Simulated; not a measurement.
# Geometry relaxation, with input and output: CH7BS (part 1 of 2)

- system: CH7BS
- method: RKS r2SCANh-D4/cc-pVDZ

The input holds or restrains some coordinates. It belongs to a series of runs on one base structure; here: pulled along the bonds that form and break, towards end B. Figures and captions count atoms from 1; the log counts them from 0 in places.

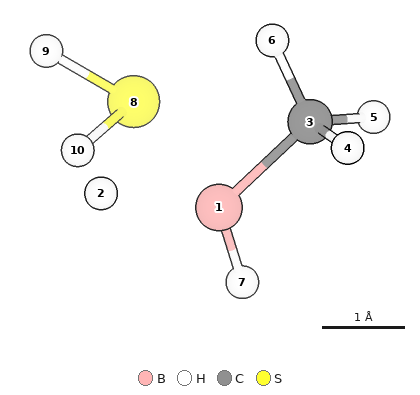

**Figure 1.** The structure as given in the input (ball-and-stick view, seen at a tilt; atoms are numbered from 1 in the order of the input). Bond lengths as drawn: B–C 1.60 Å, B–H 1.19 Å, C–H 1.11 Å and H–S 1.40 to 1.55 Å.

## The input
```yaml
crystal:
  periodic: [false, false, false]
  atoms:
    - { symbol: B, position_ang: [0.0, 0.0, 0.0] }
    - { symbol: H, position_ang: [0.0, 0.0, 1.54] }
    - { symbol: C, position_ang: [1.3856, 0.0, -0.8] }
    - { symbol: H, position_ang: [1.7152, -1.0462, -0.9702] }
    - { symbol: H, position_ang: [1.2491, 0.508, -1.7774] }
    - { symbol: H, position_ang: [2.1552, 0.5381, -0.2082] }
    - { symbol: H, position_ang: [-1.0305, 0.0, -0.595] }
    - { symbol: S, position_ang: [0.0982, 2.076, 0.6906] }
    - { symbol: H, position_ang: [0.6507, 2.1151, 1.9763] }
    - { symbol: H, position_ang: [0.0413, 0.8741, 1.6662] }
basis:
  gaussian: { orbitals: cc-pVDZ }
hamiltonian:
  xc: r2scanh
  dispersion: d4
relax:
  f_tol: 0.15
  max_steps: 25
  restrain:
    - { distance: [0, 7], at: 1.89, k: 30.0 }
    - { distance: [9, 1], at: 0.66, k: 30.0 }
    - { distance: [0, 1], at: 2.39, k: 30.0 }
    - { distance: [9, 7], at: 2.6, k: 30.0 }
output:
  orbitals: {}
```

Hardware: 2 threads of Arm Neoverse V1, 24 GiB of memory available, shared host.

Run as:
```bash
dft run input.yaml --threads 2 --pin off --max-ram 3072MiB --backend cpu --events-out ev --progress --plain --runs-dir out
```

## Output
```
The last accepted step is kept in [file] (removed where the run ends without a failure and the disk answers)
Engine: dft, aarch64-unknown-linux-gnu
Functional definition: r2SCANh
  parameter a = 0.1
  parameter k0 = 0.174
  parameter k1 = 0.065
  parameter a1 = 4.9479
  exchange = (1 - a)*r2scan_x(k0 = k0, k1 = k1, a1 = a1) + a*exact_x
  correlation = r2scan_c
888 factors; integrals over basis functions are off by at most 5.0e-4 eV
mean field evaluation 1: about -12652.6916 eV, gradient 4.2e1 eV
mean field evaluation 2: about -12649.5513 eV, gradient 5.2e1 eV
mean field evaluation 4: about -12657.2855 eV, gradient 3.0e0 eV
mean field evaluation 8: about -12657.3264 eV, gradient 3.3e-2 eV
mean field evaluation 16: about -12657.3264 eV, gradient 3.0e-5 eV
mean field -12657.32640474 eV, -465.1481659303 hartree, gradient 3.0e-5 eV, S^2 0.000000; 0 other end points of the search recorded, 0 dependent functions left out
the calculation of the forces begins
reference -12657.32641315 eV, -465.1481662394 hartree; 17, 17 occupied and 64, 64 virtual orbitals, 888 factors
relax step   1: F+E_penalty+E_count = -12657.36898511 eV  Δ(F+E_penalty+E_count) = +0.000e0 eV  max|allowed force component| = 3.778e0 eV/Å  E_restraint = 29.50853615 eV  max|allowed force component, restraints' pulls added| = 3.121e1 eV/Å  Δτ_max = 0.0000 Å  (25 SCF iters, accepted)
  distance B 0 - S 7 = 2.1901 Å
  distance H 9 - H 1 = 0.8841 Å
  distance B 0 - H 1 = 1.5400 Å
  distance H 9 - S 7 = 1.5491 Å
these checks for a lower state are left out or cut short: starts, cluster_reference, orbital_swaps, neighbouring_geometries, increment
888 factors; integrals over basis functions are off by at most 8.1e-4 eV
mean field -12657.83307927 eV, -465.1667858758 hartree, gradient 2.6e-5 eV, S^2 0.000000; 0 other end points of the search recorded, 0 dependent functions left out
[... from here on the field's lines of each further geometry are left out, up to the last ...]
relax step   2: F+E_penalty+E_count = -12657.87505702 eV  Δ(F+E_penalty+E_count) = -5.061e-1 eV  max|allowed force component| = 3.878e0 eV/Å  E_restraint = 13.47462355 eV  max|allowed force component, restraints' pulls added| = 1.882e1 eV/Å  Δτ_max = 0.1949 Å  (32 SCF iters, accepted)
relax step   3: F+E_penalty+E_count = -12658.53174411 eV  Δ(F+E_penalty+E_count) = -6.567e-1 eV  max|allowed force component| = 4.813e0 eV/Å  E_restraint = 4.11451259 eV  max|allowed force component, restraints' pulls added| = 9.643e0 eV/Å  Δτ_max = 0.1950 Å  (29 SCF iters, accepted)
relax step   4: F+E_penalty+E_count = -12659.36058087 eV  Δ(F+E_penalty+E_count) = -8.288e-1 eV  max|allowed force component| = 3.317e0 eV/Å  E_restraint = 0.33977306 eV  max|allowed force component, restraints' pulls added| = 3.045e0 eV/Å  Δτ_max = 0.1949 Å  (28 SCF iters, accepted)
relax step   5: F+E_penalty+E_count = -12659.82982863 eV  Δ(F+E_penalty+E_count) = -4.692e-1 eV  max|allowed force component| = 2.020e0 eV/Å  E_restraint = 0.04746239 eV  max|allowed force component, restraints' pulls added| = 2.027e0 eV/Å  Δτ_max = 0.1949 Å  (28 SCF iters, accepted)
relax step   6: F+E_penalty+E_count = -12660.14848971 eV  Δ(F+E_penalty+E_count) = -3.187e-1 eV  max|allowed force component| = 1.797e0 eV/Å  E_restraint = 0.05801710 eV  max|allowed force component, restraints' pulls added| = 1.066e0 eV/Å  Δτ_max = 0.1945 Å  (27 SCF iters, accepted)
relax step   7: F+E_penalty+E_count = -12660.34012572 eV  Δ(F+E_penalty+E_count) = -1.916e-1 eV  max|allowed force component| = 1.600e0 eV/Å  E_restraint = 0.07494012 eV  max|allowed force component, restraints' pulls added| = 1.252e0 eV/Å  Δτ_max = 0.1934 Å  (27 SCF iters, accepted)
relax step   8: F+E_penalty+E_count = -12660.54981145 eV  Δ(F+E_penalty+E_count) = -2.097e-1 eV  max|allowed force component| = 1.681e0 eV/Å  E_restraint = 0.07167147 eV  max|allowed force component, restraints' pulls added| = 8.847e-1 eV/Å  Δτ_max = 0.2000 Å  (27 SCF iters, accepted)
relax step   9: F+E_penalty+E_count = -12660.64442186 eV  Δ(F+E_penalty+E_count) = -9.461e-2 eV  max|allowed force component| = 1.749e0 eV/Å  E_restraint = 0.06848524 eV  max|allowed force component, restraints' pulls added| = 4.314e-1 eV/Å  Δτ_max = 0.2000 Å  (27 SCF iters, accepted)
relax step  10: F+E_penalty+E_count = -12660.69528991 eV  Δ(F+E_penalty+E_count) = -5.087e-2 eV  max|allowed force component| = 1.746e0 eV/Å  E_restraint = 0.07136837 eV  max|allowed force component, restraints' pulls added| = 2.300e-1 eV/Å  Δτ_max = 0.2000 Å  (27 SCF iters, accepted)
the calculation of the forces begins
reference -12660.66076039 eV, -465.2707012402 hartree; 17, 17 occupied and 64, 64 virtual orbitals, 888 factors
relax step  11: F+E_penalty+E_count = -12660.70250609 eV  Δ(F+E_penalty+E_count) = -7.216e-3 eV  max|allowed force component| = 1.802e0 eV/Å  E_restraint = 0.06851087 eV  max|allowed force component, restraints' pulls added| = 8.612e-2 eV/Å  Δτ_max = 0.1003 Å  (27 SCF iters, accepted)
  distance B 0 - S 7 = 1.8579 Å
  distance H 9 - H 1 = 0.7184 Å
  distance B 0 - H 1 = 2.3970 Å
  distance H 9 - S 7 = 2.6085 Å
888 factors; integrals over basis functions are off by at most 6.5e-4 eV
mean field evaluation 96: about -12660.6607 eV, gradient 9.5e-2 eV
```

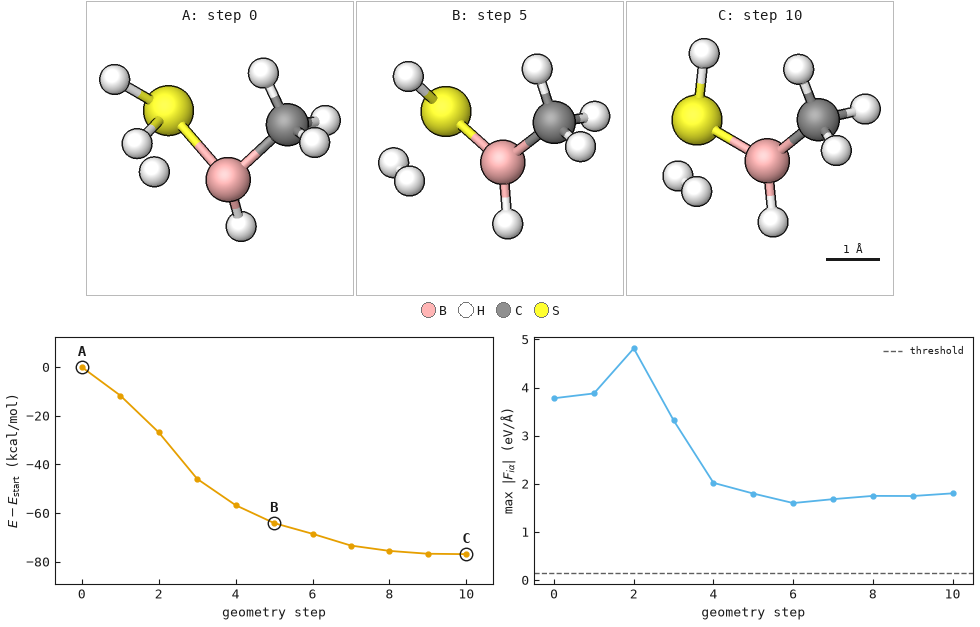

**Figure 2.** Frames of the restrained relaxation (ball-and-stick view, seen at a tilt) above the curves, on which the letters mark them (the first geometry is step 0 here and step 1 in the log).

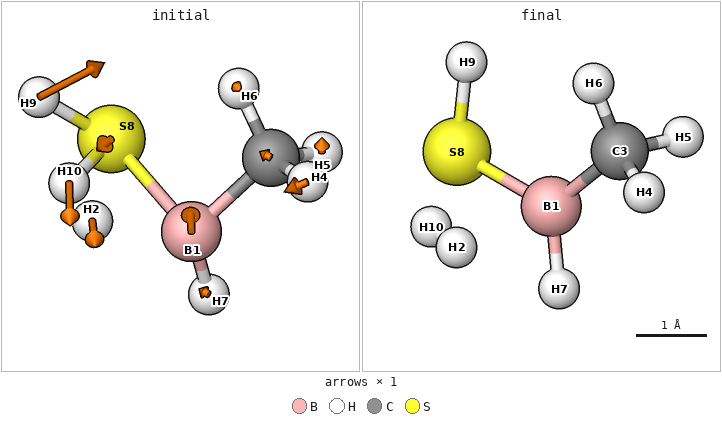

**Figure 3.** Before (left) and after (right) the restrained relaxation, at one scale (ball-and-stick view, seen at a tilt). The orange arrows give the displacements, at true length. Over 10 geometry steps the energy falls by 76.9 kcal/mol. The largest force component goes from 3.8 to 1.8 eV/Å. The atom that moves furthest after the best rigid fit is H9 (1.22 Å). By element the largest moves are H 1.22 Å, B 0.70 Å, S 0.41 Å, C 0.21 Å. Distances before and after: S8–H10 1.549 → 2.608 Å, B1–S8 2.190 → 1.858 Å, H2–H10 0.884 → 0.718 Å, S8–H9 1.400 → 1.359 Å. Bonds break: S8–H10 (1.55 → 2.61 Å). Among the angles that change: C3–B1–S8 96.8° → 124.2°, B1–S8–H9 109.5° → 98.5°, H7–B1–S8 101.3° → 112.1°. (Atoms are counted from 1 in the order of the input.)

```
mean field -12660.66075190 eV, -465.2707009283 hartree, gradient 1.3e-5 eV, S^2 0.000000; 1 other end points of the search recorded, 0 dependent functions left out
the calculation of the forces begins
reference -12660.66076039 eV, -465.2707012402 hartree; 17, 17 occupied and 64, 64 virtual orbitals, 888 factors
Total energy: -12660.70251458 eV, -465.2722356785 hartree
Atom 0 at    -0.006571     0.662419    -0.182632 Å, force    -0.116919     0.973477     0.331505 eV/Å
Atom 1 at     0.052655    -0.703143     1.786424 Å, force     0.313922    -1.801682    -0.145133 eV/Å
Atom 2 at     1.380415     0.113427    -0.635916 Å, force     0.019508     0.048577    -0.043952 eV/Å
Atom 3 at     1.421989    -0.985030    -0.638525 Å, force    -0.021083    -0.022667     0.018356 eV/Å
Atom 4 at     1.510109     0.419114    -1.691850 Å, force     0.001016    -0.005060     0.031466 eV/Å
Atom 5 at     2.241444     0.505755    -0.076494 Å, force    -0.021210     0.013382    -0.013640 eV/Å
Atom 6 at    -1.052276     0.136267    -0.464773 Å, force     0.015332    -0.014874     0.002841 eV/Å
Atom 7 at    -0.254171     2.287404     0.683240 Å, force     0.161837    -0.533710    -0.613165 eV/Å
Atom 8 at     1.050343     2.636723     0.832647 Å, force    -0.060167    -0.062465    -0.011518 eV/Å
Atom 9 at    -0.079136    -0.007836     1.910178 Å, force    -0.292236     1.405022     0.443239 eV/Å
Dipole moment:     0.317430    -0.134695    -0.052393 e Å
```

## Trajectory as extended XYZ (Å, eV, eV/Å), 11 frames, from step=1 to step=11
```
10
Properties=species:S:1:pos:R:3:forces:R:3 step=1 energy=-12657.36898
B     0.0000    0.0000    0.0000    1.8419   2.1374   1.2053
H     0.0000    0.0000    1.5400   -0.1391  -3.7777  -1.2210
C     1.3856    0.0000   -0.8000    0.0775  -1.0966   1.1635
H     1.7152   -1.0462   -0.9702    0.1567   0.2565  -0.2421
H     1.2491    0.5080   -1.7774   -0.1008  -0.0943   0.3509
H     2.1552    0.5381   -0.2082   -0.0986  -0.3955  -0.4867
H    -1.0305    0.0000   -0.5950   -0.7804  -0.3176   0.8632
S     0.0982    2.0760    0.6906   -0.3689   3.1842   0.0797
H     0.6507    2.1151    1.9763    0.2153   0.2041  -0.9295
H     0.0413    0.8741    1.6662   -0.8036  -0.1006  -0.7835
10
Properties=species:S:1:pos:R:3:forces:R:3 step=2 energy=-12657.87506
B     0.0163    0.1162   -0.1104    1.2019   3.8775   0.3611
H    -0.0011   -0.0376    1.7121   -0.0987  -3.0669   0.0521
C     1.3986   -0.0057   -0.8036    0.3771  -1.2888   1.1181
H     1.7170   -1.0476   -0.9727    0.1449   0.0601  -0.3321
H     1.2516    0.5065   -1.7751   -0.0489  -0.0192   0.1770
H     2.1571    0.5344   -0.2124    0.0255  -0.2091  -0.4157
H    -1.0477   -0.0018   -0.5948   -0.8559  -0.7740   0.6783
S     0.1075    2.1678    0.5670    0.1416   0.9892   0.8584
H     0.6422    2.1188    1.9362   -0.5398   0.1215  -2.2370
H     0.0234    0.7141    1.7759   -0.3475   0.3096  -0.2601
```

Time and hardware: the r2SCANh-D4/cc-pVDZ relaxation behind this (10 atoms in its input) took 33 s (wall time) on 2 threads of Arm Neoverse V1. The machine was shared with other jobs. The program was a development build.
